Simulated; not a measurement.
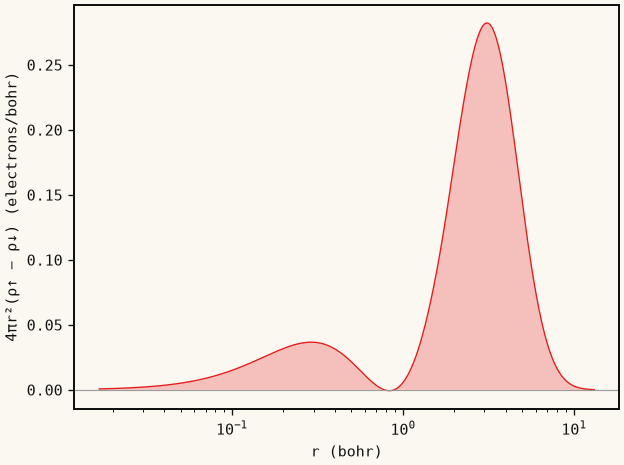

The radial spin density. The curve integrates to 1 unpaired electron, held by 2s (+1). Its largest value, 0.282 electrons/bohr, lies near r = 3.1 bohr. Regions of the opposite sign are negligible.

**Run report: Li, atomic calculation**

- system: the neutral lithium atom in the configuration [He] 2s1 (high spin).
- method: scalar-relativistic Kohn-Sham, PBEsol, spin-polarised, spherical densities, point nucleus (the in-house radial solver)

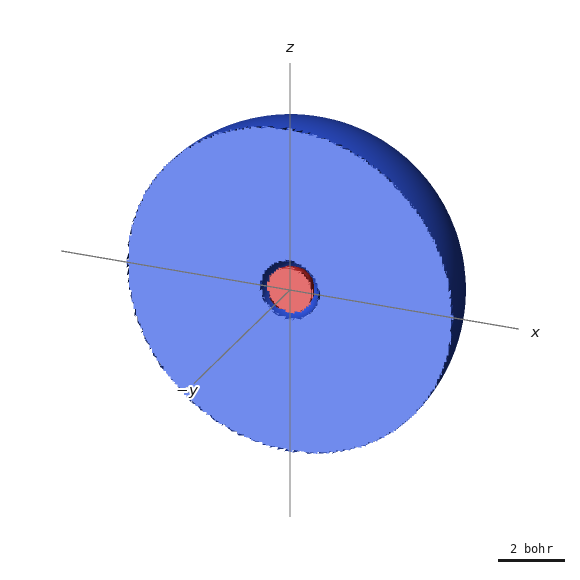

The 2s orbital of up spin. The surface of constant |ψ| that holds about 85 % of the electron is drawn, blue where ψ is positive and red where it is negative, with the half in front of the xz plane cut away and the cut face painted. The radial function comes from the spherical calculation and is multiplied by a real spherical harmonic; the overall sign is chosen so that the largest lobe of P(r) is positive; at the scalar-relativistic level it is the large component. It has no angular node and 1 radial node, at r = 0.840 bohr. The outermost maximum of P² lies at 3.10 bohr, ⟨r⟩ = 3.81 bohr, 90 % of the charge lies within 5.95 bohr, and the eigenvalue is −3.16 eV, with 1 electron in the shell for this spin.

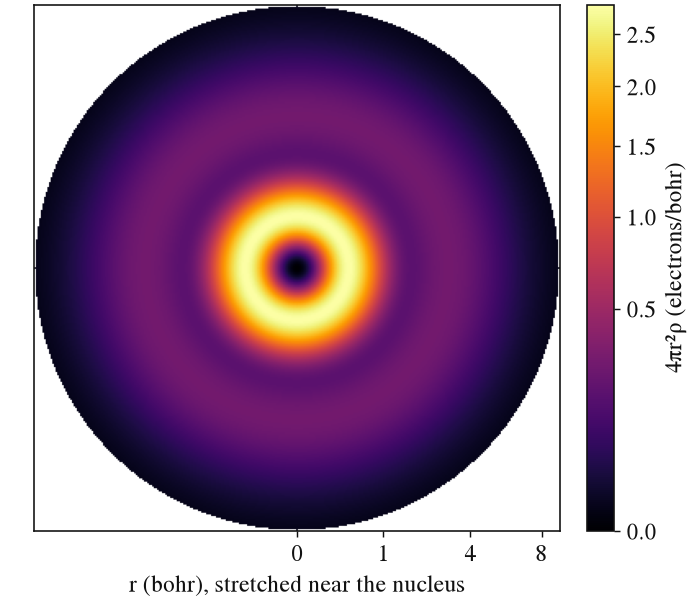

The radial density 4πr²ρ as a disc about the nucleus, with the radius drawn as r to the power 0.5. There are 2 maxima, at r = 0.363 and 3.10 bohr, parted by a minimum at 1.78 bohr, inside which lie 2.0 electrons.

Input and output of the run follow.

**Input**
```
Z 3
configuration [He] 2s1
relativity scalar-relativistic
functional pbe_sol,pbe_sol
spin polarised
nucleus point
c 137.035999084
```

Energies in input and log are in hartree, lengths in bohr.

**The program's output**
```
1s      1   1.0000          -1.88271853
2s      1   1.0000          -0.11618577
1s      2   1.0000          -1.87527322
2s      2   0.0000          -0.00111414
Etot -7.39836307769562
Ekin 7.343314821995884
Encl -17.043423549228407
Eh 4.031334351472351
Exc -1.7295887019354486
err 3.2995558103193064e-10
it 14
```

**Slater integrals of the outer shells (hartree)**

```tsv
integral	value
F0(2s,2s)	0.2377
F0(2s,1s)	0.3301
G0(2s,1s)	0.0178
F0(1s,1s)	1.6263
```

**Results in brief**

- outcome: converged
- total energy: −7.398363 hartree
- kinetic energy: 7.343315 hartree
- electron–nucleus energy: −17.043424 hartree
- Hartree energy: 4.031334 hartree
- exchange–correlation energy: −1.729589 hartree
- radius at density 0.001 e/bohr³: 4.18 bohr
- SCF iterations: 14
- hardware: 1 CPU thread, shared host

Run time: the run behind this needed 0.05 s (wall time) on one thread (processor not recorded).
